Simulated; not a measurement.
# Cl₂H₂OSn: what the fields show

The calculation's input:

```
crystal:
  periodic: [false, false, false]
  atoms:
    - { symbol: Sn, position_ang: [-0.030251, -0.035645, 0.329535] }
    - { symbol: H, position_ang: [0.526928, -0.058521, 1.947148] }
    - { symbol: Cl, position_ang: [2.326134, 0.086815, 0.050166] }
    - { symbol: O, position_ang: [-1.021718, 1.515946, -0.317871] }
    - { symbol: H, position_ang: [-1.37401, 1.406576, -1.212068] }
    - { symbol: Cl, position_ang: [-0.934884, -1.913771, -0.70001] }
basis:
  gaussian: { orbitals: def2-SVP }
hamiltonian:
  xc: cam_b3lyp
  dispersion: d4
relax:
  f_tol: 0.03
  max_steps: 50
output:
  orbitals: {}
```

Run with:

```sh
dft run input.yaml --threads 2 --pin off --max-ram 3072MiB --backend cpu --events-out ev --progress --plain --runs-dir out
```

The fields are those of the run's last geometry, not of the input's.

Core potentials replace the inner electrons of Sn.

The calculation used RKS CAM-B3LYP-D4/def2-SVP.

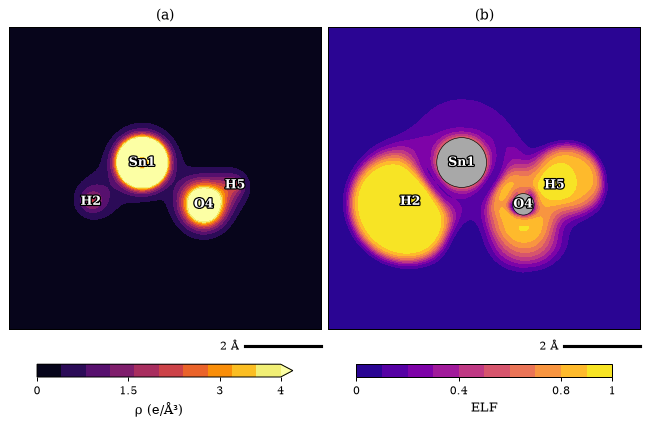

Figure 1. (a) electron density; (b) ELF on the plane of atoms H2, Sn1 and O4. Grey discs cover the atomic cores in the ELF map.

Q: Interpret the plot.

A: Atoms in the plane: Sn, H and O.
Sn–O (1.96 Å): ρ at the midpoint is about 0.77 e/Å³; the ELF peaks at about 0.85 in the valence shell of O, 0.6 Å from its nucleus, and drops to about 0.15 between the two atoms.
O–H (0.97 Å): the density is about 3.6 e/Å³ at the midpoint; the ELF climbs to about 1 towards the hydrogen, as it does in any bond to H (an ordinary covalent bond to hydrogen).
Sn–H (1.69 Å): ρ at the midpoint is about 1.2 e/Å³; the ELF climbs to about 1 towards the hydrogen.
The ELF also peaks beside O4, away from the bonds: lone-pair regions.

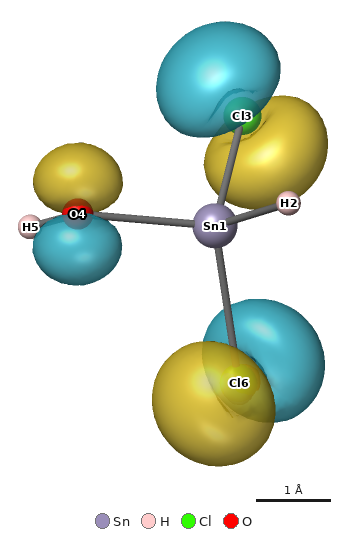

Figure 2. One frontier orbital at ±0.15 Å⁻³ᐟ² (yellow and cyan are the two phases), seen at a tilt.

Q: Which orbital is it: HOMO or LUMO?

A: The HOMO, at −10.31 eV. By Hirshfeld shares it lies mainly on Cl3 (about 40 %), Cl6 (about 40 %) and O4 (about 15 %); largely a combination of lone pairs on Cl3, Cl6 and O4.

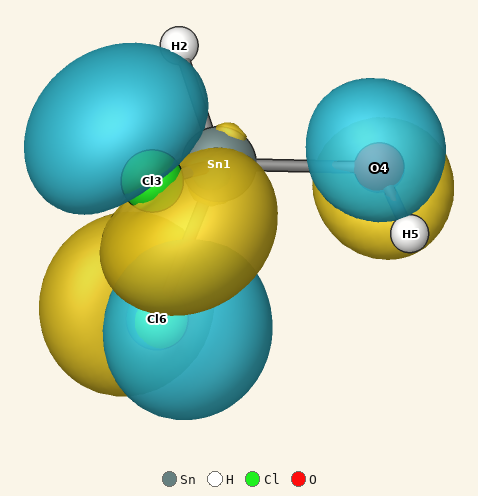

Figure 3. The HOMO−1 at ±0.08 Å⁻³ᐟ² (yellow and cyan are the two phases), seen at an oblique angle.

Q: Where does this orbital lie, and at what energy?

A: It lies mainly on Cl3 (about 35 %), Cl6 (about 35 %) and O4 (about 20 %); largely a combination of lone pairs on Cl3, Cl6 and O4. Its energy is −10.44 eV.

Run time: a run of the CAM-B3LYP-D4/def2-SVP relaxation behind this (6 atoms in its input) took 54 s on 2 threads of Intel Xeon Platinum 8259CL (Skylake/Cascade Lake), with a peak memory of 0.25 GiB. The host was shared, and the program was a development build.
